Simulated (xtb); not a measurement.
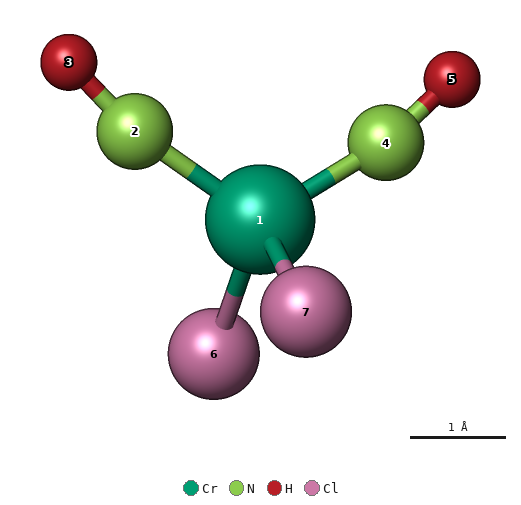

Fig. 1: The structure (ball-and-stick view, seen at a tilt; atoms are numbered from 1 in the order of the input). Sticks mark near contacts. Bond lengths as drawn: Cl–Cr 2.06 Å, Cr–N 1.64 Å and H–N 1.01 Å.

**Energy and gradient calculation, with input and output: CrN2H2Cl2 (charge +1)**

The run: energy and gradient calculation of CrN2H2Cl2 (Cr(NH)2Cl2), charge +1, multiplicity 2. Method and program: GFN0-xTB (xtb 6.7.1).

The geometry is that of the parent species in another charge or spin state. The geometry comes from this level: GFN2-xTB.

## The input (struc.xyz)
```
7
start
Cr    -0.29327     0.00480    -0.20565
N     -0.36841    -0.00521     1.42853
H     -0.20929    -0.01318     2.42748
N      1.21757    -0.01082    -0.83271
H      2.21096    -0.02168    -1.02392
Cl    -1.25628     1.69822    -0.88514
Cl    -1.30128    -1.65214    -0.90860
```

Machine: 1 thread of Intel Xeon @ 2.90GHz (Ice Lake), 64 GiB of memory available, shared host.

Command:
```bash
xtb struc.xyz --gfn 0 --grad --chrg 1 -u 1 > xtb.out 2> xtb.err
```

## Output
```
* xtb version 6.7.1
   ID    Z sym.   atoms
    1   24 Cr     1
    2    7 N      2, 4
    3    1 H      3, 5
    4   17 Cl     6, 7

           -------------------------------------------------
          |                Calculation Setup                |
           -------------------------------------------------

          program call               : xtb struc.xyz --gfn 0 --grad --chrg 1 -u 1
          coordinate file            : struc.xyz
          omp threads                :                     1

           -------------------------------------------------
          |                 G F N 0 - x T B                 |
           -------------------------------------------------

      * Hamiltonian:
        H0-scaling (s, p, d)           2.000000    2.486800    2.270000
        zeta-weighting                 1.000000
      * Dispersion:
        s8                             2.850000
        a1                             0.800000
        a2                             4.600000
        s9                             0.000000
      * Repulsion:
        kExp                           1.500000
        rExp                           1.000000
      * Coulomb:
        alpha                          0.000000
        third order                    atomic
        anisotropic                    false
      * Polar bond correction:
        rad-shift                      0.053700
        strength                      -0.012900
        en-exp                         3.484700
        en-scale                       0.509700

          ...................................................
          :                      SETUP                      :
          :.................................................:
          :  # basis functions                  42          :
          :  # atomic orbitals                  39          :
          :  # shells                           17          :
          :  # electrons                        31          :
          :  electronic temp.          300.0000000     K    :
          :  accuracy                    1.0000000          :
          :  -> integral cutoff          0.2500000E+02      :
          :  -> integral neglect         0.1000000E-07      :
          ...................................................
  Checking positiv definite overlap ...  done.

         #    Occupation            Energy/Eh            Energy/eV
      -------------------------------------------------------------
         1        2.0000           -0.9706607             -26.4130
       ...           ...                  ...                  ...
        10        2.0000           -0.4714280             -12.8282
        11        2.0000           -0.4632743             -12.6063
        12        2.0000           -0.4567286             -12.4282
        13        2.0000           -0.4563017             -12.4166
        14        1.9240           -0.4432620             -12.0618
        15        1.9089           -0.4430744             -12.0567
        16        1.1672           -0.4393637             -11.9557 (HOMO)
        17                         -0.2746263              -7.4730 (LUMO)
        18                         -0.2508569              -6.8262
        19                         -0.2358870              -6.4188
        20                         -0.1931825              -5.2568
        21                         -0.1861310              -5.0649
       ...                                ...                  ...
        39                          1.0853206              29.5331
      -------------------------------------------------------------
                  HL-Gap            0.1647373 Eh            4.4827 eV
             Fermi-level            0.0000000 Eh            0.0000 eV

 EHT (total)                   0 d,  0 h,  0 min,  0.006 sec
 EHT setup                      ...        0 min,  0.000 sec (  1.913%)
 Coordination number            ...        0 min,  0.000 sec (  1.016%)
 EEQ model density              ...        0 min,  0.000 sec (  0.770%)
 D4 Dispersion                  ...        0 min,  0.000 sec (  4.091%)
 Integral evaluation            ...        0 min,  0.002 sec ( 30.869%)
 Cholesky factorization         ...        0 min,  0.000 sec (  2.959%)
 Zeroth order Hamiltonian       ...        0 min,  0.001 sec ( 12.584%)
 Gradient calculation           ...        0 min,  0.002 sec ( 41.298%)

         :::::::::::::::::::::::::::::::::::::::::::::::::::::
         ::                     SUMMARY                     ::
         :::::::::::::::::::::::::::::::::::::::::::::::::::::
         :: total energy             -16.160123853149 Eh    ::
         :: gradient norm              0.066995669231 Eh/a0 ::
         :: HOMO-LUMO gap              4.482730580853 eV    ::
         ::.................................................::
         :: H0 energy                -17.467018716123 Eh    ::
         :: repulsion energy           0.150232000051 Eh    ::
         :: electrostat energy         1.159034399344 Eh    ::
         :: -> Gsolv                   0.000000000000 Eh    ::
         ::    -> Gsasa                0.000000000000 Eh    ::
         ::    -> Gshift               0.000000000000 Eh    ::
         :: dispersion energy         -0.002371536421 Eh    ::
         :: short-range corr.          0.000000000000 Eh    ::
         :: add. restraining           0.000000000000 Eh    ::
         :: total charge               1.000000000000 e     ::
         :::::::::::::::::::::::::::::::::::::::::::::::::::::

           -------------------------------------------------
          |                Property Printout                |
           -------------------------------------------------

    * Orbital Energies and Occupations

         #    Occupation            Energy/Eh            Energy/eV
      -------------------------------------------------------------
         1        2.0000           -0.9706607             -26.4130
       ...           ...                  ...                  ...
         4        2.0000           -0.6651404             -18.0994
         5        2.0000           -0.5365712             -14.6008
         6        2.0000           -0.5339842             -14.5305
         7        2.0000           -0.4835877             -13.1591
         8        2.0000           -0.4797338             -13.0542
         9        2.0000           -0.4733320             -12.8800
        10        2.0000           -0.4714280             -12.8282
        11        2.0000           -0.4632743             -12.6063
        12        2.0000           -0.4567286             -12.4282
        13        2.0000           -0.4563017             -12.4166
        14        1.9240           -0.4432620             -12.0618
        15        1.9089           -0.4430744             -12.0567
        16        1.1672           -0.4393637             -11.9557 (HOMO)
        17                         -0.2746263              -7.4730 (LUMO)
        18                         -0.2508569              -6.8262
        19                         -0.2358870              -6.4188
        20                         -0.1931825              -5.2568
        21                         -0.1861310              -5.0649
        22                         -0.1540879              -4.1929
        23                         -0.1499574              -4.0805
        24                         -0.0659575              -1.7948
        25                         -0.0656705              -1.7870
        26                         -0.0655272              -1.7831
        27                         -0.0650401              -1.7698
       ...                                ...                  ...
        39                          1.0853206              29.5331
      -------------------------------------------------------------
                  HL-Gap            0.1647373 Eh            4.4827 eV
             Fermi-level            0.0000000 Eh            0.0000 eV

     #   Z          covCN         q      C6AA      α(0)
     1  24 Cr       3.131     2.114   208.669    34.437
     2   7 N        1.652    -1.203    67.417    12.155
     3   1 H        0.860     0.712     0.171     0.648
     4   7 N        1.652    -1.203    67.418    12.155
     5   1 H        0.860     0.712     0.171     0.648
     6  17 Cl       0.777    -0.066    99.154    15.220
     7  17 Cl       0.777    -0.066    99.155    15.220

 Mol. C6AA /au·bohr⁶  :       2591.379740
 Mol. C8AA /au·bohr⁸  :     116900.082039
 Mol. α(0) /au        :         90.482417

Wiberg/Mayer (AO) data.
largest (>0.10) Wiberg bond orders for each atom

 ---------------------------------------------------------------------------
     #   Z sym  total        # sym  WBO       # sym  WBO       # sym  WBO
 ---------------------------------------------------------------------------
     1  24 Cr   4.237 --     4 N    1.376     2 N    1.376     7 Cl   0.735
                             6 Cl   0.734
     2   7 N    2.698 --     1 Cr   1.376     3 H    0.983     4 N    0.167
     3   1 H    0.993 --     2 N    0.983
     4   7 N    2.698 --     1 Cr   1.376     5 H    0.983     2 N    0.167
     5   1 H    0.993 --     4 N    0.983
     6  17 Cl   0.942 --     1 Cr   0.734
     7  17 Cl   0.942 --     1 Cr   0.735
 ---------------------------------------------------------------------------

Topologies differ in total number of bonds
Writing topology from bond orders to xtbtopo.mol

 dipole moment from electron density (au)
     X       Y       Z
  -0.7469   0.0130  -0.5241  total (Debye):    2.319

           -------------------------------------------------
          | TOTAL ENERGY              -16.160123853149 Eh   |
          | GRADIENT NORM               0.066995669231 Eh/α |
          | HOMO-LUMO GAP               4.482730580853 eV   |
           -------------------------------------------------

------------------------------------------------------------------------
------------------------------------------------------------------------
 total:
 *  cpu-time:     0 d,  0 h,  0 min,  0.025 sec
 * ratio c/w:     0.990 speedup
 SCF:
 *  cpu-time:     0 d,  0 h,  0 min,  0.006 sec
 * ratio c/w:     0.986 speedup
```

## Standard error
```
normal termination of xtb
```

## Key numbers

```tsv
quantity	value
outcome	converged
electrons treated	31
total energy	−16.160124 hartree
dispersion energy	−0.002372 hartree
basis functions	42
largest force	2.670 eV/Å
peak memory	0.069 GiB
```
